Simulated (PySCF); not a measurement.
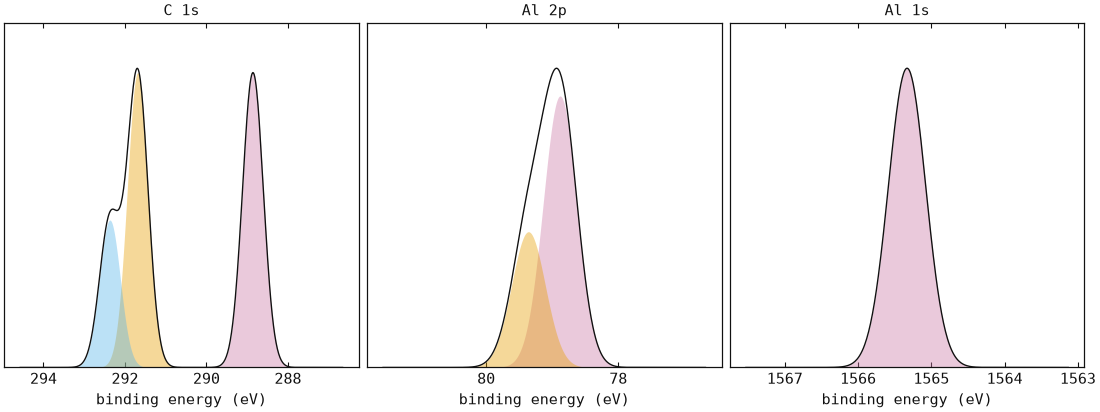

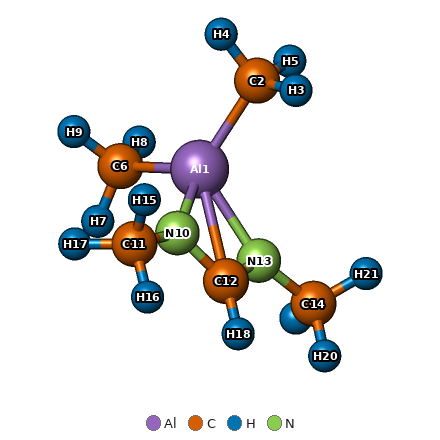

Simulated XPS of C₅H₁₃AlN₂, singlet. Vertical core-electron binding energies by ΔSCF (SCAN, pcX-2 on the ionised atom (unc-x2c-TZVPall on a metal), pcseg-1 elsewhere, spin-free X2C; PySCF 2.14.0, at a PBE0-D3(BJ)/def2-SVP geometry (no frequency check)), gas phase, against the vacuum level. One atom of each kind was ionised; within a panel, areas follow the number of like atoms and 2j + 1 (2p levels are split by first-order spin-orbit coupling, an approximation), each panel is scaled alone, Gaussians of 0.6 eV full width. Only the regions named are shown. Lines closer than the width merge in the curve.

Q: Assign the components.

A:
```tsv
level	atoms	binding energy (eV)
C 1s	C12	292.4
C 1s	C11, C14	291.7
C 1s	C2, C6	288.9
Al 2p1/2	Al1	79.4
Al 2p3/2	Al1	78.9
Al 1s	Al1	1565.3
```

Q: How large is the chemical shift across the C 1s region?

A: 3.5 eV, from C2, C6 at 288.9 eV to C12 at 292.4 eV.

The PySCF run behind this (21 atoms in its input) took 80 s of wall time on 2 threads of Intel Xeon Platinum 8259CL, with a peak memory of 0.97 GiB. The host was shared with other jobs.
